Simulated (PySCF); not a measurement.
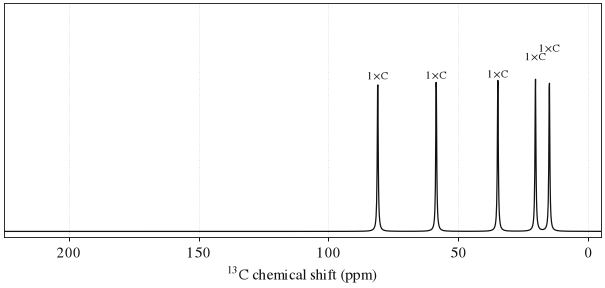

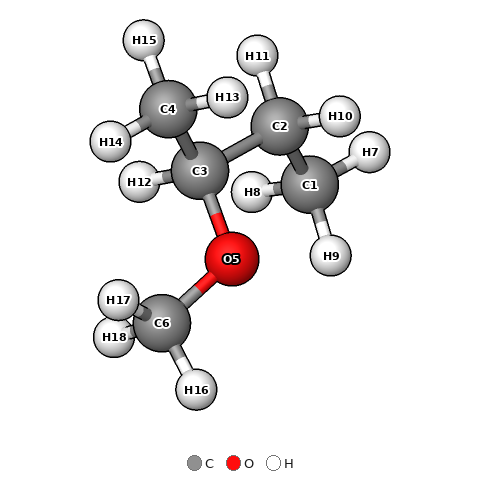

Spectrum and numbered structure of C₅H₁₂O, SMILES CC[C@H](C)OC. GIAO shifts, WP04/pcSseg-1 (IEF-PCM chloroform), PySCF, at a PBE0-D3(BJ)/def2-SVP geometry (no frequency check), against TMS for ¹³C computed at the same level. fully decoupled, line heights follow the number of nuclei, widths are arbitrary (no quadrupolar broadening); values of one conformer, averaged over methyl-type rotors and exact or near symmetry; other conformers aren't averaged in.

> Which ¹³C nuclei are the least shielded, and which the most?

Least shielded: C3 at 81.0 ppm. Most shielded: C1 at 15.0 ppm.

The WP04/pcSseg-1 NMR shielding run behind this (18 atoms in its input) took 18 s of wall time on one thread of Arm Neoverse V1, with a peak memory of 0.93 GiB. The host was shared, so the time is rough.
